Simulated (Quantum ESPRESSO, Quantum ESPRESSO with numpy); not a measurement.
## What limits the mobility in CsH (invented, h-BN type)

Aim: how strongly do carriers in CsH (invented, h-BN type) couple to the lattice, and what mobility can be expected? The cell was relaxed beforehand at this level; its volume lies 19.3 % under that of the starting entry.

Main program and level: Quantum ESPRESSO 7.5; DFT LDA, scalar-relativistic, plane waves, PseudoDojo stringent norm-conserving pseudopotentials.

### Step 1. Starting point

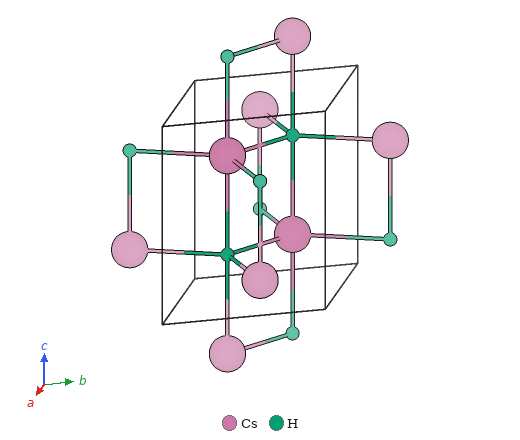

Start, viewed slightly off an axis; caesium pink, hydrogen teal. Some periodic images of atoms are drawn too.

### Step 2. Ground state

The self-consistent density of the unstrained cell, on which its band runs build.

scf.in reads:

```
&control
   calculation = 'scf'
   prefix = 'x'
   outdir = './tmp'
   pseudo_dir = './pseudo'
   tprnfor = .true.
   tstress = .true.
/
&system
   ibrav = 0
   nat = 4
   ntyp = 2
   ecutwfc = 74.0
   occupations = 'fixed'
   nbnd = 12
/
&electrons
   conv_thr = 1.0d-12
   mixing_beta = 0.7
   electron_maxstep = 100
/
ATOMIC_SPECIES
 Cs    132.9055  Cs.upf
 H       1.0080  H.upf
CELL_PARAMETERS angstrom
     5.091746540    0.000000000    0.000000000
    -2.545873270    4.409581853    0.000000000
     0.000000000    0.000000000    6.076500607
ATOMIC_POSITIONS crystal
 Cs     0.333333333   0.666666667   0.250000000
 Cs     0.666666667   0.333333333   0.750000000
 H      0.666666667   0.333333333   0.250000000
 H      0.333333333   0.666666667   0.750000000
K_POINTS automatic
 6 6 4 0 0 0
```

Run with:

```
$ OMP_NUM_THREADS=1 mpirun -n 4 pw.x -nk 4 -in scf.in > scf.out
```

Log:

```text
Program PWSCF v.7.5

     This program is part of the open-source Quantum ESPRESSO suite
     for quantum simulation of materials; please cite
         "P. Giannozzi et al., J. Phys.:Condens. Matter 21 395502 (2009);
         "P. Giannozzi et al., J. Phys.:Condens. Matter 29 465901 (2017);
         "P. Giannozzi et al., J. Chem. Phys. 152 154105 (2020);
     in publications or presentations arising from this work. More details at

     Message from routine setup:
[...]
Total force =     0.000000     Total SCF correction =     0.000000

     Computing stress (Cartesian axis) and pressure

          total   stress  (Ry/bohr**3)                   (kbar)     P=        0.02
   0.00000034  -0.00000000   0.00000000            0.05       -0.00        0.00
  -0.00000000   0.00000034   0.00000000           -0.00        0.05        0.00
   0.00000000   0.00000000  -0.00000023            0.00        0.00       -0.03

     Writing all to output data dir ./tmp/x.save/ :
     XML data file, charge density, pseudopotentials, collected wavefunctions

   JOB DONE.
[key lines of the parts left out:]
!    total energy              =     -96.09839801 Ry
convergence has been achieved in  11 iterations
```

It took 17 s on 4 MPI ranks of Arm Neoverse V2, shared host; peak memory 0.13 GiB; 67 s of CPU time.

This step gave:

| Item | Value |
| --- | --- |
| free energy | -1307.4853 eV |
| energy per atom | -326.8713 eV |
| volume per atom | 34.11 Å³ |
| pressure | 0.002333 GPa |
| gap on the ground-state mesh | 2.558 eV |

At this level the gap is 2.56 eV on the k-mesh of the self-consistent run, which can miss the band edges.

### Step 3. Effective masses

The curvature is taken from levels at small steps around each extremum, in 13 directions and at two step lengths.

bands.in reads:

```
&control
  verbosity = 'high'
   calculation = 'bands'
   prefix = 'x'
   outdir = './tmp'
   pseudo_dir = './pseudo'
/
&system
  nbnd = 20
   ibrav = 0
   nat = 4
   ntyp = 2
   ecutwfc = 74.0
   occupations = 'fixed'
/
&electrons
  diago_full_acc = .true.
  diago_thr_init = 1.0d-9
   conv_thr = 1.0d-12
   mixing_beta = 0.7
   electron_maxstep = 100
/
ATOMIC_SPECIES
 Cs    132.9055  Cs.upf
 H       1.0080  H.upf
CELL_PARAMETERS angstrom
     5.091746540    0.000000000    0.000000000
    -2.545873270    4.409581853    0.000000000
     0.000000000    0.000000000    6.076500607
ATOMIC_POSITIONS crystal
 Cs     0.333333333   0.666666667   0.250000000
 Cs     0.666666667   0.333333333   0.750000000
 H      0.666666667   0.333333333   0.250000000
 H      0.333333333   0.666666667   0.750000000
K_POINTS crystal
 106
   0.000000000  0.337578883  0.363500135 1
   0.032415065  0.321371351  0.363500135 1
   0.000000000  0.365651153  0.363500135 1
   0.000000000  0.337578883  0.402184339 1
   0.022920912  0.345968520  0.363500135 1
   0.022920912  0.306268335  0.363500135 1
   0.022920912  0.326118427  0.390853998 1
   0.022920912  0.326118427  0.336146272 1
      [... 98 more points cut here ...]
```

Run with:

```
$ OMP_NUM_THREADS=1 mpirun -n 4 pw.x -nk 4 -in bands.in > bands.out
```

Log:

```text
[banner, memory and clock lines left out]
Program PWSCF v.7.5

     Atomic positions and unit cell read from directory:
     ./tmp/x.save/

     Message from routine setup:
     using ibrav=0 with symmetry is DISCOURAGED, use correct ibrav instead

     G-vector sticks info

     bravais-lattice index     =            0
     lattice parameter (alat)  =       9.6220  a.u.
     unit-cell volume          =     920.6919 (a.u.)^3
     number of atoms/cell      =            4
     number of atomic types    =            2
     number of electrons       =        20.00
[...]
9.3555   9.4619  10.2183  10.5445

          k = 0.0000 0.4222 0.3046 (  9899 PWs)   bands (ev):

[...]
9.4264   9.4971  10.1606  10.5777

          k = 0.0000 0.3898 0.3370 (  9899 PWs)   bands (ev):

[...]
9.5409   9.5481  10.2023  10.5070

     [... levels at further points cut ...]
          k = 0.3708 0.5399-0.4564 (  9908 PWs)   bands (ev):

   -18.4657 -18.4636  -5.8212  -5.8127  -5.3893  -5.3086  -4.8909  -4.8795
     2.7255   2.7301   5.8351   5.8880   6.3262   6.3340   8.4684   8.6077
     8.9023   8.9715  10.8520  10.8800

     XML data file, pseudopotentials, collected wavefunctions
```

Wall time 1.7 min (4 MPI ranks); peak memory 0.09 GiB.

This step gave:

```yaml
gap: 2.544 eV
least_direct_gap_at_the_extrema: 2.880 eV
```

Principal masses from central differences at 0.008 and 0.03 1/Å; none where several bands meet, where no mass tensor could be fitted or where the gap at the point is too small for a parabola; 0.04 and 0.08 1/Å away from Γ, extrapolated to zero step, since the plane-wave count jumps with k. Band extrema:

| band | point | k1 | k2 | k3 | valleys in the zone | degeneracy | E - E_VBM (eV) | direct gap there (eV) | m1 (m_e) | m2 (m_e) | m3 (m_e) | DOS mass of one valley (m_e) | conductivity mass (m_e) | non-parabolicity (1/eV) |
| --- | --- | --- | --- | --- | --- | --- | --- | --- | --- | --- | --- | --- | --- | --- |
| conduction | (0,0.34,0.36) | 0 | 0.3376 | 0.3635 | 12 | 1 | 2.544 | 2.88 | 0.801 | 2.27 | 6.92 | 2.33 | 1.64 | - |
| valence | H | 0.3333 | 0.3333 | -0.5 | 2 | 2 | 0 | 3.255 | - | - | - | - | - | - |

The refined gap is 2.544 eV, 13 meV under the value on the ground-state mesh, which misses an extremum. Spin–orbit coupling is left out, and with these heavy atoms it can move the edges and change the masses.

### Step 4. Deformation potentials

Levels of different cells share no zero. Differences between bands need none; single edges are taken against the potential at the nuclei and a deep semicore band.

This step: DFT LDA, scalar-relativistic, plane waves, PseudoDojo stringent norm-conserving pseudopotentials (Quantum ESPRESSO with numpy post-processing).

This step gave:

- modulus for uniform scaling (Voigt): 9.3 GPa
- conduction volume potential: 0.843 eV, from the deepest semicore band
- valence volume potential: -0.044 eV, from the deepest semicore band
- longitudinal constants: 13.3, 13.3, 28.9 GPa, along x, y and z of the run's Cartesian frame, ions relaxed
- effective acoustic potentials: 1.06, 0.76 eV, electrons and holes, as the scattering model takes them: the volume part, with a shear part where a uniaxial potential or b and d were obtained; below cubic symmetry the r.m.s. over the strain directions that were run, each counted once
- bulk modulus: 9.2 GPa
- volume deformation potential of the gap: 0.886 eV, dE_gap/dlnV
- pressure coefficient of the gap: -85.9 meV/GPa

Central differences at +-0.01; hydro per unit volume strain; mean over a degenerate set; potential at the nuclei: smooth potential under a Gaussian of 0.2 Å, mean over atoms; neither reference gives absolute potentials. Deformation, by row:

| strain | band | point | kx (Å⁻¹) | ky (Å⁻¹) | kz (Å⁻¹) | dE/d(strain), from the electrostatic potential at the nuclei (eV) | the same from the deepest semicore band (eV) | lowest branch less the mean (eV) | highest branch less the mean (eV) |
| --- | --- | --- | --- | --- | --- | --- | --- | --- | --- |
| hydro | conduction | (0,0.34,0.36) | -0.417 | 0.241 | -0.376 | 0.957 | 0.843 | - | - |
| hydro | valence | H | 0.411 | -0.712 | -0.517 | 0.07 | -0.044 | 0 | 0 |
| xx | conduction | (0,0.34,0.36) | -0.417 | 0.241 | -0.376 | 0.23 | 0.225 | - | - |
| xx | conduction | (0,0.34,0.36) | 0 | -0.481 | -0.376 | 1.588 | 1.583 | - | - |
| xx | valence | H | 0.411 | -0.712 | -0.517 | 0.432 | 0.427 | 0 | 0 |
| zz | conduction | (0,0.34,0.36) | -0.417 | 0.241 | -0.376 | 1.511 | 1.177 | - | - |
| zz | valence | H | 0.411 | -0.712 | -0.517 | -0.65 | -0.984 | 0 | 0 |

One per cent more volume, by uniform scaling, moves the gap of 2.54 eV by +9 meV.

### Step 5. Linear response at Γ

The response to fields and displacements at Γ gives ε∞, the Born charges and the optical modes.

This step: DFT LDA, scalar-relativistic, plane waves, PseudoDojo stringent norm-conserving pseudopotentials (Quantum ESPRESSO 7.5).

ph.in reads:

```
phonons
&inputph
   prefix = 'x'
   outdir = './tmp'
   fildyn = 'g.dyn'
   tr2_ph = 1.0d-16
   epsil = .true.
/
0.000000000 0.000000000 0.000000000
```

scf.in is that of step 2.

Run with:

```
$ OMP_NUM_THREADS=1 mpirun -n 4 ph.x -nk 4 -in ph.in > ph.out
```

Log:

```text
[banner, memory and clock lines left out]
Program PHONON v.7.5

     ./tmp/x.save/

     IMPORTANT: XC functional enforced from input :
     Exchange-correlation= PW
                           (   1   4   0   0   0   0   0)
     Any further DFT definition will be discarded
     Please, verify this is what you really want

     G-vector sticks info

     Reading collected, re-writing distributed wavefunctions in ./tmp/

     Number and degeneracy of irreps per q-point
       N         xq(1)         xq(2)         xq(3)   N irreps
[...]
freq (   12) =      16.705743 [THz] =     557.243607 [cm-1]
 **************************************************************************

     Mode symmetry, D_6h(6/mmm) point group:

     freq (   1-   1) =         -2.4  [cm-1]   --> A_2u            I
     freq (   2-   3) =          1.6  [cm-1]   --> E_1u            I
     freq (   4-   5) =         30.9  [cm-1]   --> E_2g            R
     freq (   6-   6) =         58.5  [cm-1]   --> B_1g
     freq (   7-   7) =        465.5  [cm-1]   --> A_2u            I
     freq (   8-   8) =        519.1  [cm-1]   --> B_1g
     freq (   9-  10) =        552.0  [cm-1]   --> E_2g            R
     freq (  11-  12) =        557.2  [cm-1]   --> E_1u            I
```

Elapsed: 5.2 min, on 4 MPI ranks; peak memory 0.22 GiB.

ε∞:

```
2.99 0.00 0.00
0.00 2.99 0.00
0.00 0.00 3.15
```

Born charge (rows field, columns displacement), before the sum rule (e), principal values of the symmetric part by kind of site:

| atom | atoms with these values | low | middle | high | mean |
| --- | --- | --- | --- | --- | --- |
| Cs1 | 2 | 0.96 | 0.96 | 1.12 | 1.01 |
| H3 | 2 | -1.14 | -0.96 | -0.96 | -1.02 |

In full for H3:

```
-0.96  0.00  0.00
 0.00 -0.96  0.00
 0.00  0.00 -1.14
```

Normalised displacements of the dynamical-matrix file; no sum rule. Modes at Γ, with each element's share of the kinetic energy:

| mode | frequency (cm⁻¹) | symmetry | Cs % | H % |
| --- | --- | --- | --- | --- |
| 1 | -2.4 | A_2u I | 99 | 1 |
| 2 | 1.6 | E_1u I | 99 | 1 |
| 3 | 1.6 | E_1u I | 99 | 1 |
| 4 | 30.9 | E_2g R | 99 | 1 |
| 5 | 30.9 | E_2g R | 99 | 1 |
| 6 | 58.5 | B_1g | 100 | 0 |
| 7 | 465.5 | A_2u I | 1 | 99 |
| 8 | 519.1 | B_1g | 0 | 100 |
| 9 | 552.0 | E_2g R | 1 | 99 |
| 10 | 552.0 | E_2g R | 1 | 99 |
| 11 | 557.2 | E_1u I | 1 | 99 |
| 12 | 557.2 | E_1u I | 1 | 99 |

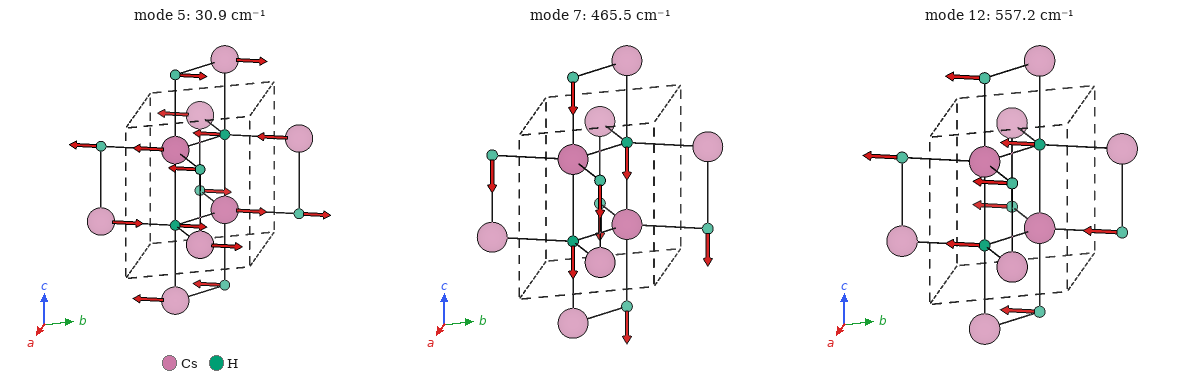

Displacement patterns of modes 5, 7 and 12 at Γ; arrows are exaggerated. Some periodic images of atoms are drawn too.

### Step 6. Modes, infrared intensities and the static constant

The dynamical matrix is diagonalised with the sum rule, and the modes' dipoles give the ionic part of the static constant.

dynmat.in reads:

```
&input
   fildyn = 'g.dyn'
   asr = 'simple'
   fileig = 'dynmat.eig'
   lperm = .true.
/
```

Run with:

```
$ dynmat.x -in dynmat.in > dynmat.out
```

Log:

```text
[banner, memory and clock lines left out]
Program DYNMAT v.7.5

     Reading Dynamical Matrix from file g.dyn
     ...Force constants read
     ...epsilon and Z* read
     A direction for q was not specified:TO-LO splitting will be absent

     Polarizability (A^3 units)
     multiply by 0.594865 for Clausius-Mossotti correction
        21.622323   -0.000000    0.000000
         0.000000   21.622323    0.000000
         0.000000   -0.000000   23.302767

     IR activities are in (D/A)^2/amu units

# mode   [cm-1]    [THz]      IR
    1     -0.00   -0.0000    0.0000
[...]
freq (    8) =      15.566160 [THz] =     519.231217 [cm-1]
[...]
freq (    9) =      16.545798 [THz] =     551.908407 [cm-1]
[...]
freq (   10) =      16.545798 [THz] =     551.908407 [cm-1]
[...]
freq (   11) =      16.701958 [THz] =     557.117341 [cm-1]
[...]
freq (   12) =      16.701958 [THz] =     557.117341 [cm-1]
[...]
(  0.211262   0.000000    -0.674789   0.000000     0.000000   0.000000   )
 (  0.211262   0.000000    -0.674789   0.000000    -0.000000   0.000000   )
 **************************************************************************
```

Elapsed: 0.47 s, on 1 thread; peak memory 0.22 GiB.

Unit eigenvectors of the mass-weighted matrix after the sum rule; no LO-TO term. The modes at Γ (shares of kinetic energy by element, %):

| mode | frequency (cm⁻¹) | symmetry | Cs % | H % |
| --- | --- | --- | --- | --- |
| 1 | 0.0 | A_2u I | 99 | 1 |
| 2 | 0.0 | E_1u I | 99 | 1 |
| 3 | 0.0 | E_1u I | 99 | 1 |
| 4 | 30.8 | E_2g R | 99 | 1 |
| 5 | 30.8 | E_2g R | 99 | 1 |
| 6 | 58.5 | B_1g | 100 | 0 |
| 7 | 465.7 | A_2u I | 1 | 99 |
| 8 | 519.2 | B_1g | 0 | 100 |
| 9 | 551.9 | E_2g R | 1 | 99 |
| 10 | 551.9 | E_2g R | 1 | 99 |
| 11 | 557.1 | E_1u I | 1 | 99 |
| 12 | 557.1 | E_1u I | 1 | 99 |

Each mode apart, no LO-TO term. Infrared lines, with heights relative to the strongest:

| position (cm⁻¹) | lines merged | label | IR intensity, relative |
| --- | --- | --- | --- |
| 31 | 2 | E_2g R | 0.0 |
| 58 | 1 | B_1g | 0.0 |
| 466 | 1 | A_2u I | 69 |
| 519 | 1 | B_1g | 0.0 |
| 552 | 2 | E_2g R | 0.0 |
| 557 | 2 | E_1u I | 100 |

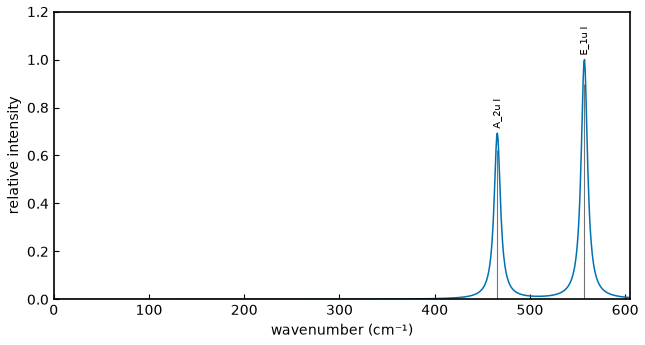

The infrared spectrum, broadened with Lorentzians of width 8 cm⁻¹; bars mark the lines.

ε₀ (ions relaxed, fixed cell):

```
5.13 0.00 0.00
0.00 5.13 0.00
0.00 0.00 7.37
```

### Step 7. Zone-centre modes with the field of longitudinal waves

dynmat.in reads:

```
&input
   fildyn = 'g.dyn'
   asr = 'simple'
   fileig = 'dynmat.eig'
   q(1) = 1.0
   q(2) = 0.0
   q(3) = 0.0
/
```

Run with:

```
$ dynmat.x -in dynmat.in > dynmat.out
```

Log:

```text
[banner, memory and clock lines left out]
Program DYNMAT v.7.5

     Reading Dynamical Matrix from file g.dyn
     ...Force constants read
     ...epsilon and Z* read

     Polarizability (A^3 units)
     multiply by 0.594865 for Clausius-Mossotti correction
        21.622323   -0.000000    0.000000
         0.000000   21.622323    0.000000
         0.000000   -0.000000   23.302767

     IR activities are in (D/A)^2/amu units

# mode   [cm-1]    [THz]      IR
    1     -0.00   -0.0000    0.0000
    2      0.00    0.0000    0.0000
    3      0.00    0.0000    0.0000
[...]
freq (    8) =      15.566160 [THz] =     519.231217 [cm-1]
[...]
freq (    9) =      16.545798 [THz] =     551.908407 [cm-1]
[...]
freq (   10) =      16.545798 [THz] =     551.908407 [cm-1]
[...]
freq (   11) =      16.701958 [THz] =     557.117341 [cm-1]
[...]
freq (   12) =      21.869904 [THz] =     729.501467 [cm-1]
[...]
(  0.707086   0.000000    -0.000000   0.000000    -0.000000   0.000000   )
 (  0.707086   0.000000    -0.000000   0.000000    -0.000000   0.000000   )
 **************************************************************************
```

Elapsed: 0.47 s, on 1 thread; peak memory 0.22 GiB.

### Step 8. Zone-centre modes with the field of longitudinal waves

dynmat.in reads:

```
&input
   fildyn = 'g.dyn'
   asr = 'simple'
   fileig = 'dynmat.eig'
   q(1) = 0.0
   q(2) = 0.0
   q(3) = 1.0
/
```

Run with:

```
$ dynmat.x -in dynmat.in > dynmat.out
```

Log:

```text
[banner, memory and clock lines left out]
Program DYNMAT v.7.5

     Reading Dynamical Matrix from file g.dyn
     ...Force constants read
     ...epsilon and Z* read

     Polarizability (A^3 units)
     multiply by 0.594865 for Clausius-Mossotti correction
        21.622323   -0.000000    0.000000
         0.000000   21.622323    0.000000
         0.000000   -0.000000   23.302767

     IR activities are in (D/A)^2/amu units

# mode   [cm-1]    [THz]      IR
    1      0.00    0.0000    0.0000
    2      0.00    0.0000    0.0000
    3      0.00    0.0000    0.0000
[...]
freq (    8) =      16.545798 [THz] =     551.908407 [cm-1]
[...]
freq (    9) =      16.545798 [THz] =     551.908407 [cm-1]
[...]
freq (   10) =      16.701958 [THz] =     557.117341 [cm-1]
[...]
freq (   11) =      16.701958 [THz] =     557.117341 [cm-1]
[...]
freq (   12) =      21.370984 [THz] =     712.859292 [cm-1]
[...]
(  0.000000   0.000000     0.000000   0.000000     0.707086   0.000000   )
 (  0.000000   0.000000     0.000000   0.000000     0.707086   0.000000   )
 **************************************************************************
```

Run time: 0.47 s. Hardware: 1 thread; peak memory 0.22 GiB.

[end of part 1 of 2]

[Launcher and loader lines and one remark on files are left out of these logs.]

[Logs are printed without paths, hosts, clocks, repeated set-up lines and the standing remarks that a program may print on its own settings, such as how far it seeks lower states.]

[Hosts, paths, dates, database ids (printed as entryN), source tags and the programs' standing remarks are cut or masked in the printed files.]
